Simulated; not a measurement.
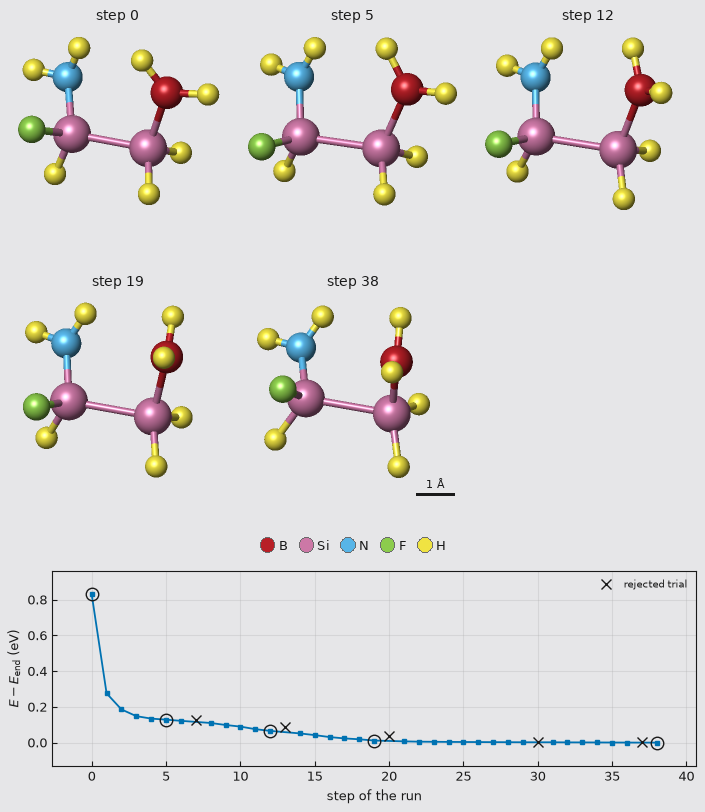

Frames of a relaxation of BSi₂NH₇F, marked on the history of the run. A ball-and-stick model, seen at a tilt.

The run was meant to prepare an end point of a later path (inversion) calculation, from a guessed geometry; whether the relaxed structure still is that end point isn't judged here.

Level of theory: RKS PBE-D4/def2-SVP.

Input file:
```yaml
crystal:
  periodic: [false, false, false]
  atoms:
    - { symbol: B, position_ang: [-0.9711, 1.1656, 1.4371] }
    - { symbol: Si, position_ang: [-0.8251, 0.9503, -0.4875] }
    - { symbol: Si, position_ang: [0.832, -0.4576, -0.8846] }
    - { symbol: "N", position_ang: [0.5901, -2.0182, -0.0906] }
    - { symbol: F, position_ang: [2.2913, 0.1763, -0.2548] }
    - { symbol: H, position_ang: [-0.2986, 0.6662, 2.173] }
    - { symbol: H, position_ang: [-1.8356, 1.9286, 1.8436] }
    - { symbol: H, position_ang: [-2.0255, 0.4099, -1.0439] }
    - { symbol: H, position_ang: [-0.531, 2.2616, -1.0864] }
    - { symbol: H, position_ang: [1.0188, -0.6557, -2.2962] }
    - { symbol: H, position_ang: [1.3361, -2.6396, -0.2339] }
    - { symbol: H, position_ang: [0.4957, -1.8426, 0.9582] }
basis:
  gaussian: { orbitals: def2-SVP }
hamiltonian:
  xc: pbe
  dispersion: d4
relax:
  f_tol: 0.015
  max_steps: 40
```

Run as
```bash
dft run input.yaml --threads 2 --pin off --max-ram 3072MiB --backend cpu --events-out ev --progress --plain --runs-dir out
```

### Describe the path.

The relaxation stopped without meeting its thresholds, so the last structure isn't shown to be converged. After 33 accepted moves (38 points after the start) the energy has fallen by 0.829 eV. The largest force component goes from 2.4 to 0.1 eV/Å. The line search rejected the trial steps at points 7, 13, 20, 30, 37 of the run, counted from 0. H7 moves most after the best rigid fit: 1.61 Å. Largest moves by element: H 1.61 Å, F 0.62 Å, Si 0.28 Å, B 0.21 Å, N 0.14 Å. Some distances before and after: Si2–Si3 2.210 → 2.375 Å, B1–H6 1.115 → 1.219 Å, Si2–H8 1.429 → 1.507 Å, Si3–H10 1.438 → 1.504 Å. Bond angles that change, for instance: B1–Si2–Si3 107.8° → 93.2°, Si3–N4–H12 107.9° → 121.2°, Si3–N4–H11 112.9° → 121.5°. Among other motions, groups turn about B1–Si2 by about 85°, Si2–Si3 by about 25°. From step 0 to 5: F5 moves most (0.49 Å), energy −0.701 eV. From step 5 to 12: H7 moves most (0.70 Å), energy −0.063 eV. From step 12 to 19: H7 moves most (0.72 Å), energy −0.054 eV. From step 19 to 38: F5 moves most (0.64 Å), energy −0.012 eV.

```csv
step,"E − E(0), eV","largest force component, eV/Å",note
0,0.0000,2.4130,
1,-0.5534,1.0697,
2,-0.6435,0.5554,
3,-0.6811,0.2748,
4,-0.6948,0.2570,
5,-0.7007,0.1623,
6,-0.7072,0.1812,
7,-0.7039,0.5259,rejected
8,-0.7193,0.1401,
9,-0.7305,0.1064,
10,-0.7395,0.2705,
11,-0.7538,0.1220,
13,-0.7423,0.7498,rejected
14,-0.7777,0.2330,
16,-0.7981,0.1538,
17,-0.8056,0.3599,
19,-0.8176,0.1545,
20,-0.7942,0.6195,rejected
22,-0.8239,0.0642,
23,-0.8246,0.0365,
25,-0.8257,0.0326,
26,-0.8261,0.0291,
28,-0.8269,0.0341,
29,-0.8272,0.0349,
31,-0.8273,0.0432,
32,-0.8279,0.0434,
34,-0.8283,0.0327,
35,-0.8286,0.0513,
37,-0.8280,0.1861,rejected
38,-0.8292,0.1045,
```

Cost: the PBE-D4/def2-SVP relaxation behind this (12 atoms in its input) lasted 1.7 min of wall time on 2 threads of Intel Xeon Platinum 8375C (Ice Lake), with a peak memory of 0.18 GiB. The host was shared with other jobs. The program was a development build.
